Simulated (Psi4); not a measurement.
# SnH2F2 (SMILES [F][SnH2][F]): UPW6B95-D4/def2-TZVPD (density fitting, core potential)

What is the electrostatic solvation energy at fixed shape (C-PCM, dimethylsulfoxide) of SnH2F2 at UPW6B95-D4/def2-TZVPD (density fitting, core potential)? 

The calculation is run with Psi4 1.11.

2 further runs of the same task are left out: 2 set aside as unsound or not needed.

### Step 1. The molecule

SnH2F2 has 5 atoms, charge 0, and is taken as a singlet. As SMILES, `[F][SnH2][F]`. Geometry: relaxed at PBE0-D4/def2-TZVP.

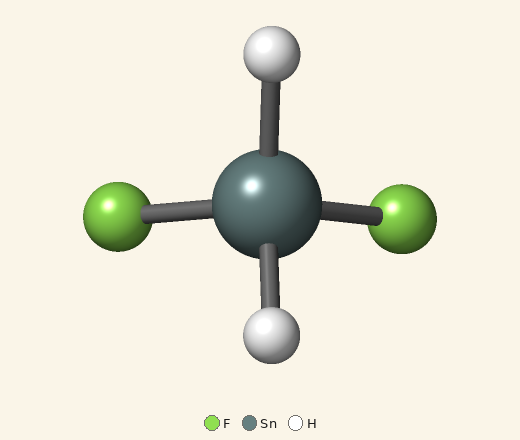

Viewed from a chosen angle; fluorine green, tin teal, hydrogen white.

### Step 2. A single-point energy at UPW6B95-D4/def2-TZVPD (density fitting, core potential)

Contents of f2h2sn.in:

```
memory 1.6 GB

molecule m {
  F
  Sn 1 R2
  F 2 R3 1 A3
  H 2 R4 1 A4 3 D4
  H 2 R5 4 A5 1 D5

  R2 = 1.908777
  R3 = 1.908826
  A3 = 103.28226
  R4 = 1.692281
  A4 = 107.06537
  D4 = -112.82323
  R5 = 1.69228
  A5 = 123.55331
  D5 = 124.88985
  symmetry c1
}

set basis def2-TZVPD
set reference uks

e_tot, wfn = energy('pw6b95-d4', return_wfn=True)
```

The run is started by

```bash
psi4 -i f2h2sn.in -o f2h2sn.out -n 1
```

f2h2sn.out, shortened:

```text
[...]
    !!!  WARNING: ECP capability is in beta. Please check occupations closely.  !!!
[...]
  Running in c1 symmetry.
[...]
  Nuclear repulsion =  144.609739608960439
[...]
  Multiplicity = 1
[...]
  Nalpha       = 21
  Nbeta        = 21
[...]
    Number of basis functions: 154
[...]
   @DF-UKS iter   1:  -415.42624447990727   -1.39220e+00   5.44440e-03 ADIIS/DIIS
[...]
   @DF-UKS iter   8:  -415.66898287390080   -2.59444e-07   7.50749e-07 DIIS
[...]
   @S^2 Observed:               -1.421085472E-14
[...]
    Orbital Energies [Eh]
    ---------------------
    Alpha Occupied:
       1A    -24.835185     2A    -24.835175     3A     -5.209671
       4A     -3.544854     5A     -3.544168     6A     -3.541215
       7A     -1.201952     8A     -1.192666     9A     -1.107913
      10A     -1.107077    11A     -1.105030    12A     -1.094141
      13A     -1.076688    14A     -0.571407    15A     -0.452940
      16A     -0.445918    17A     -0.444222    18A     -0.417701
      19A     -0.412005    20A     -0.405100    21A     -0.369226
    Alpha Virtual:
      22A     -0.040244    23A     -0.034022    24A     -0.019627
      25A      0.014842    26A      0.047364    27A      0.060419
[...]
  @DF-UKS Final Energy:  -415.66898287390080
   => Energetics <=
    Nuclear Repulsion Energy =            144.6097396089604388
    One-Electron Energy =                -945.4057480610895254
    Two-Electron Energy =                 414.6668575060749617
    DFT Exchange-Correlation Energy =     -29.5374689161644035
    Empirical Dispersion Energy =          -0.0023630116823133
    VV10 Nonlocal Energy =                  0.0000000000000000
    Total Energy =                       -415.6689828739008021
[...]
 Multipole Moments:
 ------------------------------------------------------------------------------------
     Multipole            Electronic (a.u.)      Nuclear  (a.u.)        Total (a.u.)
 ------------------------------------------------------------------------------------
 L = 1.  Multiply by 2.5417464519 to convert [e a0] to [Debye]
 Dipole X            :          0.0000876           -0.0000620            0.0000256
 Dipole Y            :         13.4130868          -12.3347082            1.0783786
 Dipole Z            :         10.6149405           -9.7615837            0.8533569
 Magnitude           :                                                    1.3751794
[...]
```

It took 26 s on 1 thread of AMD EPYC 7B13 (Zen 3), shared host; peak memory 1.3 GiB.

### Step 3. A single-point energy at UPW6B95-D4/def2-TZVPD (density fitting, core potential, C-PCM dimethylsulfoxide)

Contents of f2h2sn.xyz:

```xyz
5
F2H2Sn
F     -0.343500    -0.356300     1.741400
Sn     0.128900    -0.073200    -0.086200
F     -1.231200     1.110700    -0.712400
H     -0.087400    -1.547100    -0.889100
H      1.583200     0.792100    -0.095000
```

Contents of job.py:

```python
import psi4

psi4.set_memory('1600 MB')
psi4.set_num_threads(1)
psi4.core.set_output_file('psi4.out', False)

with open('f2h2sn.xyz') as f:
    atoms = ''.join(f.readlines()[2:])
geom = psi4.geometry('0 1\n' + atoms + 'symmetry c1')

psi4.set_options({
    'basis': 'def2-TZVPD',
    'reference': 'uks',
    'pcm': True,
})
psi4.pcm_helper("""
  Units = Angstrom
  Medium {
    SolverType = CPCM
    Solvent = DMSO
  }
  Cavity {
    Type = GePol
    RadiiSet = UFF
    Scaling = False
    Area = 0.4
    Mode = Implicit
  }
""")

energy_value = psi4.energy('PW6B95-D4')
print('E =', round(energy_value, 9))
```

The run is started by

```bash
python job.py
```

psi4.out, shortened:

```text
[...]
    !!!  WARNING: ECP capability is in beta. Please check occupations closely.  !!!
[...]
  Running in c1 symmetry.
[...]
  Nuclear repulsion =  144.609737025789201
[...]
  Multiplicity = 1
[...]
  Nalpha       = 21
  Nbeta        = 21
[...]
    Number of basis functions: 154
[...]
   @DF-UKS iter   1:  -415.43813978992802   -1.40169e+00   5.64086e-03 DIIS/ADIIS
[...]
   @DF-UKS iter   8:  -415.68616078924742   -1.41859e-07   6.36094e-07 DIIS
[...]
   @S^2 Observed:                2.131628207E-14
[...]
    Orbital Energies [Eh]
    ---------------------
    Alpha Occupied:
       1A    -24.832539     2A    -24.832530     3A     -5.189048
       4A     -3.524792     5A     -3.523837     6A     -3.519721
       7A     -1.197192     8A     -1.189783     9A     -1.087153
      10A     -1.086687    11A     -1.084118    12A     -1.075420
      13A     -1.061873    14A     -0.556819    15A     -0.453514
      16A     -0.440038    17A     -0.438980    18A     -0.418731
      19A     -0.413637    20A     -0.396302    21A     -0.346668
    Alpha Virtual:
      22A     -0.023972    23A     -0.009248    24A      0.002341
      25A      0.033692    26A      0.065800    27A      0.069883
[...]
  @DF-UKS Final Energy:  -415.68616078924742
   => Energetics <=
    Nuclear Repulsion Energy =            144.6097370257892010
    One-Electron Energy =                -945.3797469164794620
    Two-Electron Energy =                 414.6515356830572046
    DFT Exchange-Correlation Energy =     -29.5450206725104039
    Empirical Dispersion Energy =          -0.0023630116652906
    VV10 Nonlocal Energy =                  0.0000000000000000
    PCM Polarization Energy =              -0.0203028974386318
    Total Energy =                       -415.6861607892474240
[...]
 Multipole Moments:
 ------------------------------------------------------------------------------------
     Multipole            Electronic (a.u.)      Nuclear  (a.u.)        Total (a.u.)
 ------------------------------------------------------------------------------------
 L = 1.  Multiply by 2.5417464519 to convert [e a0] to [Debye]
 Dipole X            :         13.5398473          -12.1669827            1.3728646
 Dipole Y            :         -6.6556985            5.9808578           -0.6748406
 Dipole Z            :         -8.8766397            7.9766790           -0.8999607
 Magnitude           :                                                    1.7748510
[...]
```

Standard output:

```text
E = -415.686160789
```

It took 28 s on 1 thread of AMD EPYC 7B13 (Zen 3), shared host; peak memory 1.3 GiB.

### Step 4. Summary of results

At UPW6B95-D4/def2-TZVPD (density fitting, core potential):

| quantity | value |
| --- | --- |
| gas phase: total energy | -415.66898 Eh |
| gas phase: dipole moment | 3.50 D |
| gas phase: HOMO energy | -10.05 eV |
| gas phase: LUMO energy | -1.10 eV |
| gas phase: HOMO–LUMO gap | 8.95 eV |
| gas phase: dispersion energy | -6.20 kJ/mol |
| C-PCM, dimethylsulfoxide: total energy | -415.68616 Eh |
| C-PCM, dimethylsulfoxide: dipole moment | 4.51 D |
| C-PCM, dimethylsulfoxide: HOMO energy | -9.43 eV |
| C-PCM, dimethylsulfoxide: LUMO energy | -0.65 eV |
| C-PCM, dimethylsulfoxide: HOMO–LUMO gap | 8.78 eV |
| C-PCM, dimethylsulfoxide: dispersion energy | -6.20 kJ/mol |
| C-PCM, dimethylsulfoxide: solvent term in the energy | -53.3 kJ/mol |
| energy change from gas to solvent at fixed shape | -0.467 eV |

**Reading.** The solvent model (C-PCM, dimethylsulfoxide) lowers the energy by 0.47 eV (−45.1 kJ/mol) at the same shape. It holds the electrostatic part alone, without cavity or dispersion terms.
